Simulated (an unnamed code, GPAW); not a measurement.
# Geometry or basis: what sets the conductance of an Ir chain with an Ag atom bridging one bond

Wanted: T(E) of an Ir chain with an Ag atom bridging one bond at a relaxed geometry in two programs, beside the unrelaxed structure.

Main program and level: GPAW 26.7.0 and the unnamed code; unnamed-code plane waves; relaxation of the junction with the lead ends held, in the first sound run; inputs show where later runs differ.

## (1) The starting structure

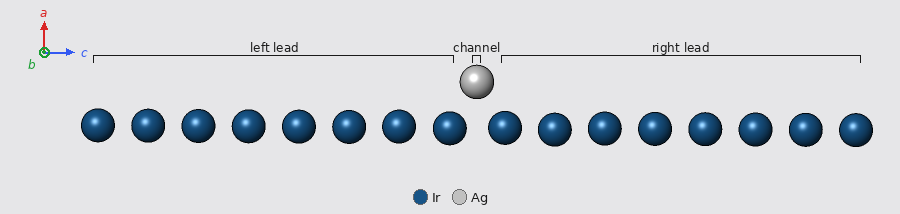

The cell as given, from the side, with the c axis across the page (iridium blue, silver light grey).

The cell holds 17 atoms: 16 Ir and 1 Ag. Cell: a = 9.000 Å, b = 9.000 Å, c = 37.000 Å, α = 90.0°, β = 90.0°, γ = 90.0°. Regions: left lead, 8 atoms (8 Ir); channel, 1 atom (1 Ag); right lead, 8 atoms (8 Ir). Vacuum lies along a and b. The structure is stacked along c, and the current runs across the ab planes.

## (2) Relaxation

Transmission follows bond lengths closely, so the atoms between the held lead ends are relaxed first, from a slightly shaken start that lets symmetry break.

input.yaml

```yaml
crystal:
  lattice:
    - [9.0, 0.0, 0.0]
    - [0.0, 9.0, 0.0]
    - [0.0, 0.0, 37.0]
  atoms:
    - { symbol: Ir, position: [0.5, 0.5, 0.0310810811] }
    - { symbol: Ir, position: [0.5, 0.5, 0.0932432432] }
    - { symbol: Ir, position: [0.5, 0.5, 0.1554054054] }
    - { symbol: Ir, position: [0.5, 0.5, 0.2175675676] }
    - { symbol: Ir, position: [0.5, 0.5, 0.2797297297] }
    - { symbol: Ir, position: [0.5, 0.5, 0.3418918919] }
    - { symbol: Ir, position: [0.5036708748, 0.5011281043, 0.4036162393] }
    - { symbol: Ir, position: [0.4957991938, 0.4936845958, 0.4662313283] }
    - { symbol: Ag, position: [0.7321598367, 0.4970928135, 0.4998200247] }
    - { symbol: Ir, position: [0.4998271799, 0.4924107239, 0.5345339026] }
    - { symbol: Ir, position: [0.493243848, 0.506198747, 0.596424785] }
    - { symbol: Ir, position: [0.5, 0.5, 0.6581081081] }
    - { symbol: Ir, position: [0.5, 0.5, 0.7202702703] }
    - { symbol: Ir, position: [0.5, 0.5, 0.7824324324] }
    - { symbol: Ir, position: [0.5, 0.5, 0.8445945946] }
    - { symbol: Ir, position: [0.5, 0.5, 0.9067567568] }
    - { symbol: Ir, position: [0.5, 0.5, 0.9689189189] }
kpoints:
  mp_grid: { grid: [1, 1, 2] }
hamiltonian:
  xc: pbe
scf:
  occupations: { method: fermi_dirac, width: 0.1 }
relax:
  f_tol: 0.03
  max_steps: 80
  constraints: [{ sites: [0, 1, 2, 3, 4, 5, 11, 12, 13, 14, 15, 16] }]
```

The run is started by

```
$ dft run input.yaml --threads 4 --pin off --max-ram 8192MiB --backend cpu --events-out ev --progress --plain --runs-dir out
```

Numbers of over 12 decimals in the logs are rounded to 6 here.

The program printed:

```text
Engine: dft, x86_64-unknown-linux-gnu
Pseudopotentials: kind: paw
Pseudopotential: Ir, paw, valence charge 17, recommended cutoff 420 eV (normal), Ir.paw
Pseudopotential: Ag, paw, valence charge 19, recommended cutoff 420 eV (normal), Ag.paw
Functional definition: PBE
  parameter kappa = 0.804
  parameter beta = 0.066725
  exchange = pbe_x(kappa = kappa, mu = beta*pi^2/3)
  correlation = pbe_c(beta = beta)
Crystal: 17 atoms, lattice volume = 2997.000 Å³
Basis set: ecut = 420 eV, 58559 PW (Γ), exchange–correlation on 128×128×500 points (8 copies of the dense FFT grid, shifted against one another)
Bands: 175, of which v1, the nominal top of the filled ones, is band 146 counted from 1 (145 counted from 0)
Symmetry: 1 space group operations
Space group: P1 (ITA 1), of the structure as read, at distance tolerance 1.4e-4 Å
k-points: 2
Non-local potential: Ir, projectors of the file, l = 0: 3, l = 1: 2, l = 2: 2, l = 3: 1
Non-local potential: Ag, projectors of the file, l = 0: 3, l = 1: 2, l = 2: 2, l = 3: 1
PAW form: soft (Blöchl's): semilocal exchange-correlation on the pseudo side does not see the compensation charge
PAW one-centre angular grid: Ir, 590 points (default); XC on 64 Gauss nodes
PAW one-centre angular grid: Ag, 590 points (default); XC on 64 Gauss nodes
Initial density: superposition of atomic densities (neutral atoms: chi_scale 0, normalization atom), corrected by the library's trained network
Initial wavefunctions: pseudopotential atomic-orbital guess
Functional: x = pbe(κ = 0.804, μ = 0.219515), c = pbe(β = 0.066725)
SCF iter   1: F=—  HF=-198494.107507 eV  |F-HF|=—  |Δ(HF+E_count)|=         —  Δρ=1.03e-2  dr2=2.67e1  ethr=1.77e-3  ⟨swp⟩=6.5  Hψ=1318  notcnv=0  defer=2
preconditioner: auto → LDOS  [metal: Δε(μ)=0.002 eV  Ē_g=3.819 eV  σ=0.100 eV  W_gap=0.00  n_scr=328 (ndim 8)  ℏωp=8.4 eV  f_vac=0.749  D(μ)=51.43/eV (n_scr^D=288)  β→1.0]
SCF iter   2: F=—  HF=-198493.975243 eV  |F-HF|=—  |Δ(HF+E_count)|=   1.32e-1  Δρ=2.71e-3  dr2=2.55e-1  ethr=1.77e-3  ⟨swp⟩=2.5  Hψ=432  notcnv=0  defer=7
SCF iter   3: F=—  HF=-198493.994219 eV  |F-HF|=—  |Δ(HF+E_count)|=   1.90e-2  Δρ=1.86e-3  dr2=1.04e-1  ethr=8.78e-5  ⟨swp⟩=2.0  Hψ=554  notcnv=0  defer=7
SCF iter   4: F=—  HF=-198493.974099 eV  |F-HF|=—  |Δ(HF+E_count)|=   2.01e-2  Δρ=3.11e-4  dr2=5.08e-3  ethr=3.57e-5  ⟨swp⟩=2.5  Hψ=577  notcnv=0  defer=7
SCF iter   5: F=—  HF=-198493.975034 eV  |F-HF|=—  |Δ(HF+E_count)|=   9.35e-4  Δρ=2.26e-4  dr2=2.30e-3  ethr=1.75e-6  ⟨swp⟩=3.0  Hψ=520  notcnv=0  defer=7
SCF iter   6: F=—  HF=-198493.974916 eV  |F-HF|=—  |Δ(HF+E_count)|=   1.17e-4  Δρ=6.72e-5  dr2=2.86e-4  ethr=7.90e-7  ⟨swp⟩=1.5  Hψ=405  notcnv=0  defer=7
SCF iter   7: F=—  HF=-198493.974938 eV  |F-HF|=—  |Δ(HF+E_count)|=   2.12e-5  Δρ=2.86e-5  dr2=4.52e-5  ethr=9.83e-8  ⟨swp⟩=2.0  Hψ=487  notcnv=0  defer=7
SCF iter   8: F=-198493.974936 eV  HF=-198493.974946 eV  |F-HF|=1.02e-5  |Δ(HF+E_count)|=   8.36e-6  Δρ=1.41e-5  dr2=1.30e-5  ethr=7.73e-9  ⟨swp⟩=4.0  Hψ=1104  notcnv=0
SCF 1 converged in 8 iterations: F = -198493.974936 eV  dr2 = 1.30e-5
  greatest PAW one-centre occupation: 1.000 electrons in one spin orbital (limit 2), on the Ag atom at site 8 (counted from 0), in its partial waves of l = 0
relax step   1: F+E_penalty+E_count = -198493.97493578 eV  Δ(F+E_penalty+E_count) = +0.000e0 eV  max|allowed force component| = 2.775e0 eV/Å  Δτ_max = 0.0000 Å  (8 SCF iters, dr2 threshold 2.25e-5 eV, accepted)
Initial density: handed on by an earlier stage of this run
Initial wavefunctions: those handed on with the density
iter 1 solved again at ethr=6.86e-5 eV; its pass at ethr=3.10e-3 eV (dr2=2.00e-1 eV) is discarded
SCF iter   1: F=—  HF=-198494.355138 eV  |F-HF|=—  |Δ(HF+E_count)|=         —  Δρ=2.70e-3  dr2=2.75e-1  ethr=6.86e-5  ⟨swp⟩=1.5  Hψ=1135  notcnv=0  defer=7
eigensolver tolerance schedule calibrated: the retry pair's looser diagonalisation under-reported the residual by θ = 0.27 (0.17/decade); ethr = c·dr2/N_el runs at the constant in force after the calibration composes with the one it found (an armed cap, an earlier calibration), c = 3.7e-2
preconditioner: auto → LDOS  [metal: Δε(μ)=0.027 eV  Ē_g=3.762 eV  σ=0.100 eV  W_gap=0.07  n_scr=328 (ndim 8)  ℏωp=8.4 eV  f_vac=0.759  D(μ)=51.14/eV (n_scr^D=288)  β→1.0]
SCF iter   2: F=—  HF=-198494.335481 eV  |F-HF|=—  |Δ(HF+E_count)|=   1.97e-2  Δρ=1.84e-3  dr2=9.41e-2  ethr=3.46e-5  ⟨swp⟩=3.0  Hψ=673  notcnv=0  defer=7
SCF iter   3: F=—  HF=-198494.317905 eV  |F-HF|=—  |Δ(HF+E_count)|=   1.76e-2  Δρ=6.13e-4  dr2=1.29e-2  ethr=1.19e-5  ⟨swp⟩=3.0  Hψ=720  notcnv=0  defer=7
SCF iter   4: F=—  HF=-198494.315526 eV  |F-HF|=—  |Δ(HF+E_count)|=   2.38e-3  Δρ=1.68e-4  dr2=1.56e-3  ethr=1.63e-6  ⟨swp⟩=2.0  Hψ=603  notcnv=0  defer=7
SCF iter   5: F=—  HF=-198494.315443 eV  |F-HF|=—  |Δ(HF+E_count)|=   8.30e-5  Δρ=6.68e-5  dr2=2.57e-4  ethr=1.97e-7  ⟨swp⟩=2.0  Hψ=600  notcnv=0  defer=7
SCF iter   6: F=-198494.315441 eV  HF=-198494.315474 eV  |F-HF|=3.31e-5  |Δ(HF+E_count)|=   3.06e-5  Δρ=2.49e-5  dr2=4.01e-5  ethr=1.26e-8  ⟨swp⟩=2.5  Hψ=1125  notcnv=0
SCF 2 converged in 6 iterations: F = -198494.315441 eV  dr2 = 4.01e-5
relax step   2: F+E_penalty+E_count = -198494.31544050 eV  Δ(F+E_penalty+E_count) = -3.405e-1 eV  max|allowed force component| = 3.635e-1 eV/Å  Δτ_max = 0.1981 Å  (6 SCF iters, dr2 threshold 1.00e-4 eV, accepted)
SCF iter   1: F=—  HF=-198494.467246 eV  |F-HF|=—  |Δ(HF+E_count)|=         —  Δρ=3.24e-3  dr2=2.36e-1  ethr=1.23e-3  ⟨swp⟩=4.0  Hψ=724  notcnv=0  defer=7
preconditioner: auto → LDOS  [metal: Δε(μ)=0.043 eV  Ē_g=3.725 eV  σ=0.100 eV  W_gap=0.11  n_scr=328 (ndim 8)  ℏωp=8.4 eV  f_vac=0.759  D(μ)=50.96/eV (n_scr^D=288)  β→1.0]
SCF iter   2: F=—  HF=-198494.455195 eV  |F-HF|=—  |Δ(HF+E_count)|=   1.21e-2  Δρ=1.63e-3  dr2=2.36e-1  ethr=8.10e-5  ⟨swp⟩=2.0  Hψ=719  notcnv=0  defer=7
SCF iter   3: F=—  HF=-198494.438158 eV  |F-HF|=—  |Δ(HF+E_count)|=   1.70e-2  Δρ=5.43e-4  dr2=2.58e-2  ethr=8.10e-5  ⟨swp⟩=2.0  Hψ=416  notcnv=0  defer=7
SCF iter   4: F=—  HF=-198494.438368 eV  |F-HF|=—  |Δ(HF+E_count)|=   2.10e-4  Δρ=3.15e-4  dr2=4.60e-3  ethr=8.88e-6  ⟨swp⟩=2.0  Hψ=416  notcnv=0  defer=7
SCF iter   5: F=—  HF=-198494.437770 eV  |F-HF|=—  |Δ(HF+E_count)|=   5.97e-4  Δρ=9.79e-5  dr2=5.79e-4  ethr=1.58e-6  ⟨swp⟩=2.0  Hψ=568  notcnv=0  defer=7
SCF iter   6: F=—  HF=-198494.437783 eV  |F-HF|=—  |Δ(HF+E_count)|=   1.28e-5  Δρ=4.65e-5  dr2=1.72e-4  ethr=1.99e-7  ⟨swp⟩=2.0  Hψ=351  notcnv=0  defer=7
SCF iter   7: F=—  HF=-198494.437782 eV  |F-HF|=—  |Δ(HF+E_count)|=   9.89e-7  Δρ=1.44e-5  dr2=1.24e-5  ethr=5.90e-8  ⟨swp⟩=1.0  Hψ=343  notcnv=0  defer=7
SCF iter   8: F=-198494.437781 eV  HF=-198494.437782 eV  |F-HF|=1.56e-6  |Δ(HF+E_count)|=   2.28e-7  Δρ=6.32e-6  dr2=2.70e-6  ethr=2.84e-9  ⟨swp⟩=4.0  Hψ=972  notcnv=0
SCF 3 converged in 8 iterations: F = -198494.437781 eV  dr2 = 2.70e-6
relax step   3: F+E_penalty+E_count = -198494.43778064 eV  Δ(F+E_penalty+E_count) = -1.223e-1 eV  max|allowed force component| = 2.732e-1 eV/Å  Δτ_max = 0.2000 Å  (8 SCF iters, dr2 threshold 8.26e-6 eV, accepted)
[... from here on, the SCF cycles and remarks between the steps are left out ...]
relax step   4: F+E_penalty+E_count = -198494.52954990 eV  Δ(F+E_penalty+E_count) = -9.177e-2 eV  max|allowed force component| = 2.253e-1 eV/Å  Δτ_max = 0.1902 Å  (8 SCF iters, dr2 threshold 4.67e-6 eV, accepted)
relax step   5: F+E_penalty+E_count = -198494.56664710 eV  Δ(F+E_penalty+E_count) = -3.710e-2 eV  max|allowed force component| = 1.298e-1 eV/Å  Δτ_max = 0.2000 Å  (7 SCF iters, dr2 threshold 2.87e-5 eV, accepted)
relax step   6: F+E_penalty+E_count = -198494.57672471 eV  Δ(F+E_penalty+E_count) = -1.008e-2 eV  max|allowed force component| = 2.317e-1 eV/Å  Δτ_max = 0.1930 Å  (9 SCF iters, dr2 threshold 5.59e-6 eV, accepted)
relax step   7: F+E_penalty+E_count = -198494.60408468 eV  Δ(F+E_penalty+E_count) = -2.736e-2 eV  max|allowed force component| = 1.022e-1 eV/Å  Δτ_max = 0.2000 Å  (7 SCF iters, dr2 threshold 1.78e-5 eV, accepted)
relax step   8: F+E_penalty+E_count = -198494.61475202 eV  Δ(F+E_penalty+E_count) = -1.067e-2 eV  max|allowed force component| = 7.085e-2 eV/Å  Δτ_max = 0.2000 Å  (8 SCF iters, dr2 threshold 2.04e-6 eV, accepted)
relax step   9: F+E_penalty+E_count = -198494.62363132 eV  Δ(F+E_penalty+E_count) = -8.879e-3 eV  max|allowed force component| = 1.191e-1 eV/Å  Δτ_max = 0.1957 Å  (9 SCF iters, dr2 threshold 9.77e-7 eV, accepted)
relax step  10: F+E_penalty+E_count = -198494.62480443 eV  Δ(F+E_penalty+E_count) = -1.173e-3 eV  max|allowed force component| = 6.296e-2 eV/Å  Δτ_max = 0.0738 Å  (6 SCF iters, dr2 threshold 6.81e-6 eV, accepted)
relax step  11: F+E_penalty+E_count = -198494.62676810 eV  Δ(F+E_penalty+E_count) = -1.964e-3 eV  max|allowed force component| = 2.312e-2 eV/Å  Δτ_max = 0.0447 Å  (7 SCF iters, dr2 threshold 1.11e-6 eV, accepted)
iter 1 solved again at ethr=2.11e-10 eV; its pass at ethr=3.10e-3 eV (dr2=6.13e-7 eV) is discarded
SCF iter   1: F=—  HF=-198494.626833 eV  |F-HF|=—  |Δ(HF+E_count)|=         —  Δρ=3.14e-6  dr2=6.10e-7  ethr=2.11e-10  ⟨swp⟩=1.0  Hψ=824  notcnv=0  defer=6
preconditioner: auto → LDOS  [metal: Δε(μ)=0.041 eV  Ē_g=3.651 eV  σ=0.100 eV  W_gap=0.10  n_scr=328 (ndim 8)  ℏωp=8.4 eV  f_vac=0.758  D(μ)=51.63/eV (n_scr^D=288)  β→1.0]
SCF iter   2: F=—  HF=-198494.626769 eV  |F-HF|=—  |Δ(HF+E_count)|=   6.42e-5  Δρ=2.55e-6  dr2=3.48e-7  ethr=2.10e-10  ⟨swp⟩=2.5  Hψ=511  notcnv=0  defer=6
SCF iter   3: F=—  HF=-198494.626769 eV  |F-HF|=—  |Δ(HF+E_count)|=   5.49e-8  Δρ=1.23e-6  dr2=1.01e-7  ethr=1.20e-10  ⟨swp⟩=3.0  Hψ=573  notcnv=0  defer=6
SCF iter   4: F=-198494.626769 eV  HF=-198494.626769 eV  |F-HF|=1.34e-8  |Δ(HF+E_count)|=   5.53e-9  Δρ=5.67e-7  dr2=1.73e-8  ethr=3.44e-11  ⟨swp⟩=3.0  Hψ=816  notcnv=0
SCF 12 converged in 4 iterations: F = -198494.626769 eV  dr2 = 1.73e-8
relax step  12: F+E_penalty+E_count = -198494.62676858 eV  Δ(F+E_penalty+E_count) = -4.791e-7 eV  max|allowed force component| = 2.324e-2 eV/Å  Δτ_max = 0.0000 Å  (4 SCF iters, accepted)
SCF converged after 4 iterations
Free energy (F): -198494.626769 eV
Harris-Foulkes:  -198494.626769 eV  (|F-HF|=1.34e-8)
Internal energy: -198493.011618 eV  (E = F + TS)
E sigma→0 (E₀):  -198493.819193 eV
Entropy (-TS):   -1.615151 eV (-95.009 meV/atom)
Fermi energy:    -3.158717 eV
--- Per-component energies (eV) ---
  E_band       = -9300.629033
  E_kinetic    = 10430.226233
  E_local      = -93303.203432  (includes V_loc(G=0)·N_el)
  E_nonlocal   = 1306.113033
  E_hartree    = 40672.358957
  E_xc         = -4395.696628
  E_vxc        = -4928.488178  (∫ρ·V_xc dr)
  E_paw        = -151494.588165  (= ΣΔE_a)
  E_vpaw       = -4149.996405  (= ΣTr[D̂ρ^β])
  E_aug_tail   = 0.001365  (compensation charges beyond the density's cutoff)
  E_ewald      = -1708.222981
  E_smearing   = -1.615151  (= −TS)
  E_closure    = -0.000000  (closes the sum)
  Σ components = -198494.626769   (vs F -198494.626769, Δ=0.00e0)
--- Forces (eV/Å), atoms counted from 1 ---
  atom   1  Ir     0.00387348    -0.02629314     0.05659939
  atom   2  Ir     0.00757926    -0.01956739     0.01672710
  atom   3  Ir    -0.01199127     0.00510350    -0.14351689
  atom   4  Ir     0.00386254     0.00754157     0.11850417
  atom   5  Ir     0.04913520    -0.15671272     0.39446957
  atom   6  Ir    -0.05603049     0.22773720     1.30318060
  atom   7  Ir    -0.00672492     0.00023059    -0.00149733
  atom   8  Ir     0.00232654     0.01317331    -0.01738654
  atom   9  Ag     0.00295096    -0.00025773     0.00587194
  atom  10  Ir     0.00377911    -0.02324174     0.01431558
  atom  11  Ir    -0.00153414     0.00865483    -0.00884637
  atom  12  Ir    -0.00427250    -0.23399234    -1.29878906
  atom  13  Ir     0.01183956     0.16481176    -0.39042598
  atom  14  Ir     0.00556126    -0.00630866    -0.11853423
  atom  15  Ir    -0.01073664    -0.00812998     0.14195412
  atom  16  Ir     0.00280218     0.02083761    -0.01598186
  atom  17  Ir    -0.00244318     0.02645629    -0.05664003
  max |Σ_I F_I| component: 4.30e-5 eV/Å
--- Relaxed structure (12 steps of the walk, 12 accepted, 0 SCFs on fresh bases) ---
  F+E_penalty+E_count = -198494.62676858 eV   max|allowed force component| = 2.324e-2 eV/Å
  atoms:
    - { symbol: Ir, position: [0.5, 0.5, 0.0310810811] }
    - { symbol: Ir, position: [0.5, 0.5, 0.0932432432] }
    - { symbol: Ir, position: [0.5, 0.5, 0.1554054054] }
    - { symbol: Ir, position: [0.5, 0.5, 0.217568] }
    - { symbol: Ir, position: [0.5, 0.5, 0.2797297297] }
    - { symbol: Ir, position: [0.5, 0.5, 0.3418918919] }
    - { symbol: Ir, position: [0.517805, 0.448429, 0.405814] }
    - { symbol: Ir, position: [0.500666, 0.535277, 0.466914] }
    - { symbol: Ag, position: [0.762141, 0.525414, 0.499680] }
    - { symbol: Ir, position: [0.508079, 0.467097, 0.533069] }
    - { symbol: Ir, position: [0.505572, 0.554680, 0.594226] }
    - { symbol: Ir, position: [0.5, 0.5, 0.6581081081] }
    - { symbol: Ir, position: [0.5, 0.5, 0.7202702703] }
    - { symbol: Ir, position: [0.5, 0.5, 0.782432] }
    - { symbol: Ir, position: [0.5, 0.5, 0.844595] }
    - { symbol: Ir, position: [0.5, 0.5, 0.9067567568] }
    - { symbol: Ir, position: [0.5, 0.5, 0.968919] }
```

Elapsed: 1.9 min, on 4 threads of Intel Xeon Platinum 8375C at 2.90GHz (Ice Lake), shared host; peak memory 4.6 GiB; 7 min of CPU time.

Step by step:

| step | energy less that of the first step (eV) | largest force component (eV/Å) |
| --- | --- | --- |
| 1 | 0.0000 | 2.7754 |
| 2 | -0.3405 | 0.3635 |
| 3 | -0.4628 | 0.2732 |
| 4 | -0.5546 | 0.2253 |
| 5 | -0.5917 | 0.1298 |
| 6 | -0.6018 | 0.2317 |
| 7 | -0.6291 | 0.1022 |
| 8 | -0.6398 | 0.0709 |
| 9 | -0.6487 | 0.1191 |
| 10 | -0.6499 | 0.0630 |
| 11 | -0.6518 | 0.0231 |
| 12 | -0.6518 | 0.0232 |

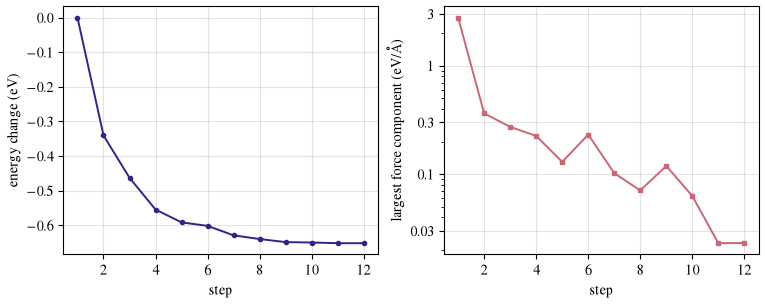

Energy and largest force along the relaxation.

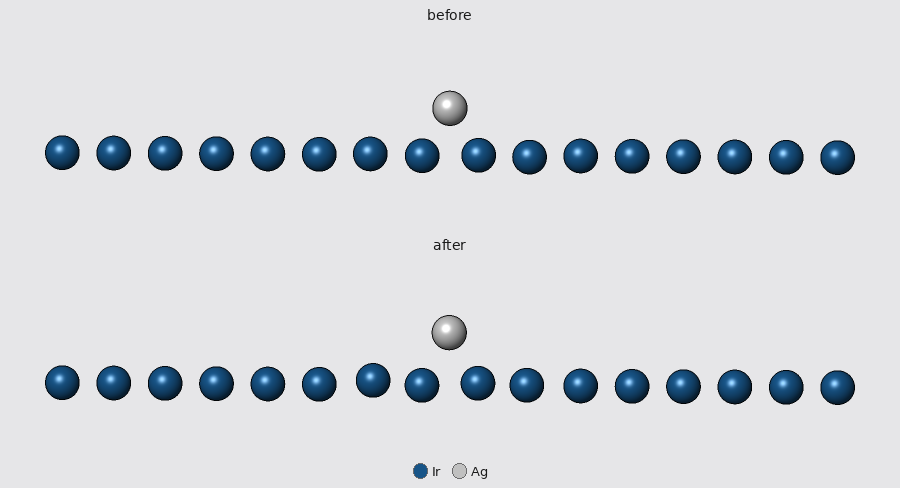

The structure before and after the relaxation, drawn at the same scale.

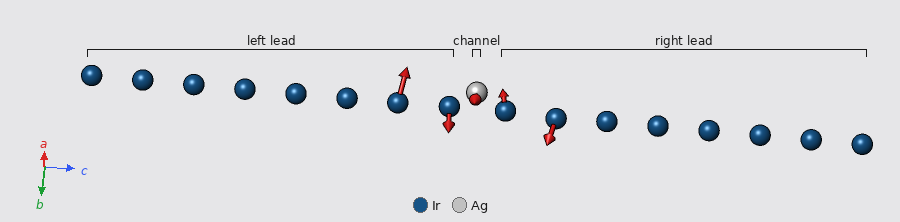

Displacements in the relaxation, exaggerated; the longest in the cell stands for 0.50 Å.

The atoms that moved most (Å):

| atom | dx | dy | dz | length |
| --- | --- | --- | --- | --- |
| Ir7 | 0.127 | -0.474 | 0.081 | 0.498 |
| Ir11 | 0.111 | 0.436 | -0.081 | 0.458 |
| Ir8 | 0.044 | 0.374 | 0.025 | 0.378 |
| Ag9 | 0.270 | 0.255 | -0.005 | 0.371 |
| Ir10 | 0.074 | -0.228 | -0.054 | 0.246 |

Numbers from this step:

```yaml
free_energy: -198494.6268 eV
smearing_term_ts: 1.615 eV
symmetry_operations: 1
```

The relaxation lowered the energy of the cell by 0.652 eV.

(Part 1 of 4 ends here.)

[Logs are printed without paths, hosts, clocks, repeated set-up lines and the standing remarks that a program may print on its own settings, such as how far it seeks lower states.]

[Hosts, paths, dates, database ids (printed as entryN), source tags and the programs' standing remarks are cut or masked in the printed files.]
